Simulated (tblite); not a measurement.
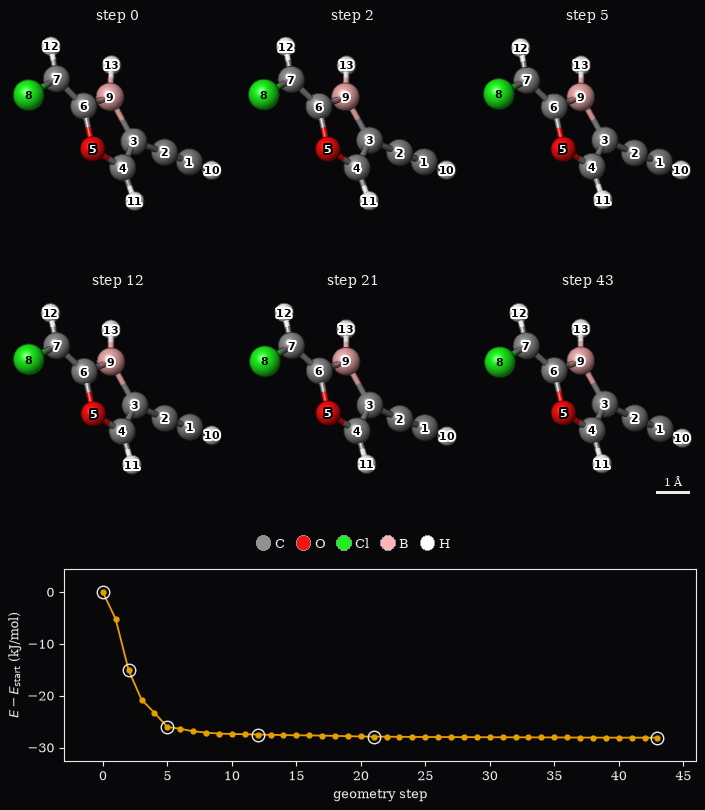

Frames of a relaxation of C6H4BClO, marked on the history of the run. A ball-and-stick model, seen from a free direction.

All numbers below come from GFN2-xTB geometry optimisation, gas phase in tblite. 

### Describe the path.

After 43 geometry steps the energy has fallen by 28.1 kJ/mol. The largest move after the best rigid fit is that of H11, 0.13 Å. By element the largest moves are H 0.13 Å, C 0.11 Å, Cl 0.08 Å, B 0.07 Å, O 0.05 Å. Near-neighbour distances that change, for instance: C7–Cl8 1.757 → 1.708 Å, C3–C4 1.316 → 1.363 Å, C4–O5 1.389 → 1.344 Å, C2–C3 1.449 → 1.409 Å. Bond angles that change, for instance: O5–C4–H11 122.7° → 114.8°, C2–C3–B9 125.6° → 131.2°, C3–C4–H11 124.2° → 128.9°. From step 0 to 2: C3 moves most (0.06 Å), energy −15.1 kJ/mol. From step 2 to 5: H11 moves most (0.07 Å), energy −10.9 kJ/mol. From step 5 to 12: H11 moves most (0.05 Å), energy −1.46 kJ/mol. From step 12 to 21: Cl8 moves most (0.07 Å), energy −0.41 kJ/mol. From step 21 to 43: H10 moves most (0.07 Å), energy −0.20 kJ/mol.

```csv
step,"E − E(0), kJ/mol"
0,0.00
1,-5.26
2,-15.09
3,-20.76
4,-23.30
5,-26.03
6,-26.38
7,-26.86
8,-27.11
9,-27.31
10,-27.38
12,-27.48
13,-27.55
15,-27.63
17,-27.70
19,-27.81
20,-27.86
22,-27.91
24,-27.95
26,-27.97
27,-27.98
29,-28.00
31,-28.02
33,-28.03
34,-28.04
36,-28.06
38,-28.08
40,-28.09
41,-28.09
43,-28.09
```

The GFN2-xTB geometry optimisation behind this (13 atoms in its input) took 0.5 s of wall time on one thread of Arm Neoverse N1, with a peak memory of 0.18 GiB. The host was shared with other jobs, which can slow a run.
